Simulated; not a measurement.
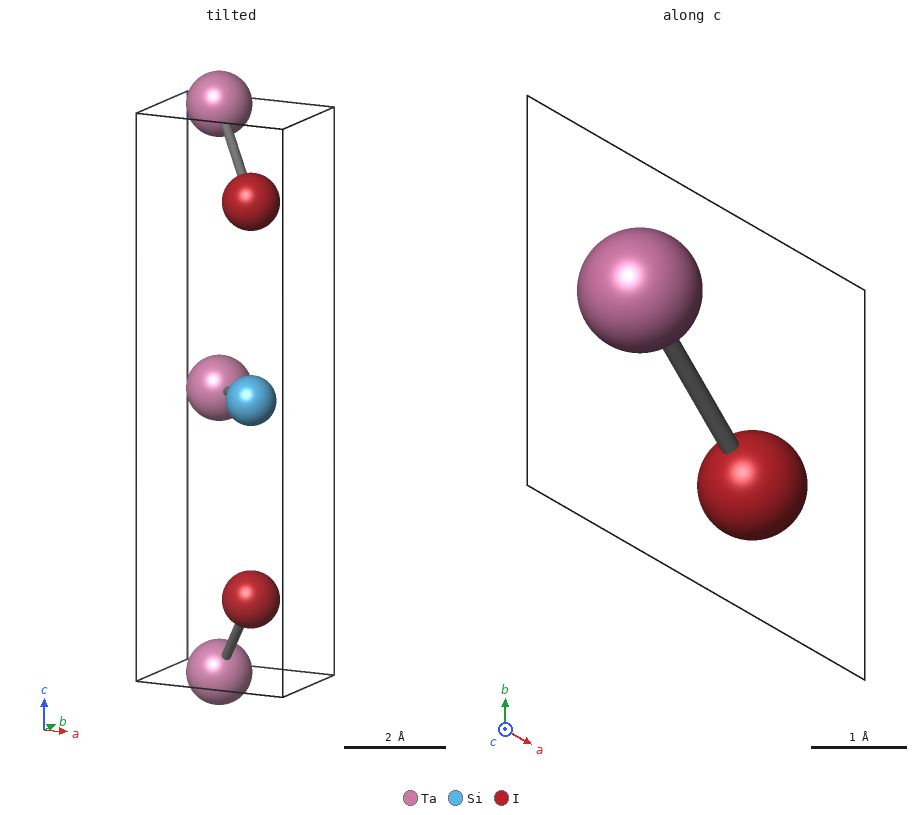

Drawn in the ball-and-stick manner and seen slightly off an axis and along the c axis. The parallelepiped is the conventional unit cell. Cell: a = 4.10 Å, b = 4.10 Å, c = 11.41 Å, α = 90.00°, β = 90.00°, γ = 120.00°.

Origin of the cell: a random cell made by a generator, so it need not be a real form of the compound. Earlier steps of the study may have refined or changed the cell and positions. It went into a calculation with the program.

Explain the picture.

Chemical formula Ta₂SiI₂. Space group: P-6m2 (No. 187). Lattice: primitive hexagonal. With Z = 1, the cell contains 2 Ta, 1 Si, 2 I. The Si atoms are each bonded to three Ta in a trigonal planar arrangement at about 2.4 Å. Each I atom has three Ta in a trigonal pyramidal arrangement at about 2.9 Å around it. Ta takes two kinds of site: 1d with three Si in a trigonal planar arrangement at about 2.4 Å; 1c with six I in a distorted trigonal prismatic arrangement at about 2.9 Å. The bonds build TaSi and TaI2 layers parallel to (001).

Calculation details: DFT PBE, scalar-relativistic, plane waves, PAW; a cutoff energy of 420 eV, k-point mesh 12×12×4, Gaussian smearing of 0.1 eV, no spin polarisation.

Metal or not?

A metal: bands cross the Fermi level.

State the Bader charges by element.

Ta +0.64 to +1.09 e; Si -0.76 e; I -0.48 e.

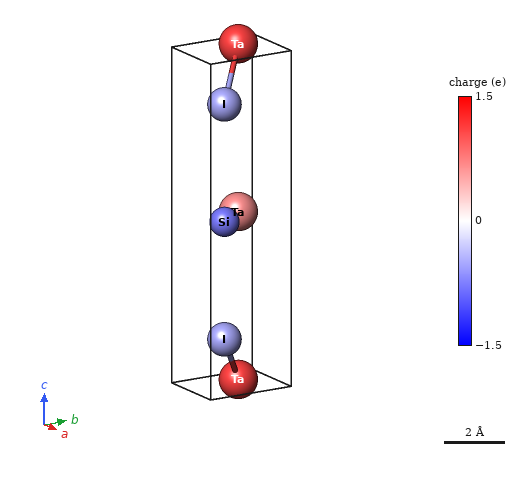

The atoms coloured by those charges. The run's cell of 5 atoms is drawn.

Is this an equilibrium geometry for the method given?

Yes. The largest force is 0.01 eV/Å. The pressure is 0.0 GPa, close to zero.

Timing: the PBE single point behind this (5 atoms in its input) took 2.8 min of wall time on one thread of Arm Neoverse V2, with a peak memory of 0.81 GiB. Command: `dft run input.yaml --threads 1 --pin off --max-ram 2560MiB --backend cpu --events-out ev --progress --plain --runs-dir out`. The host was shared with other jobs. The program was a development build.
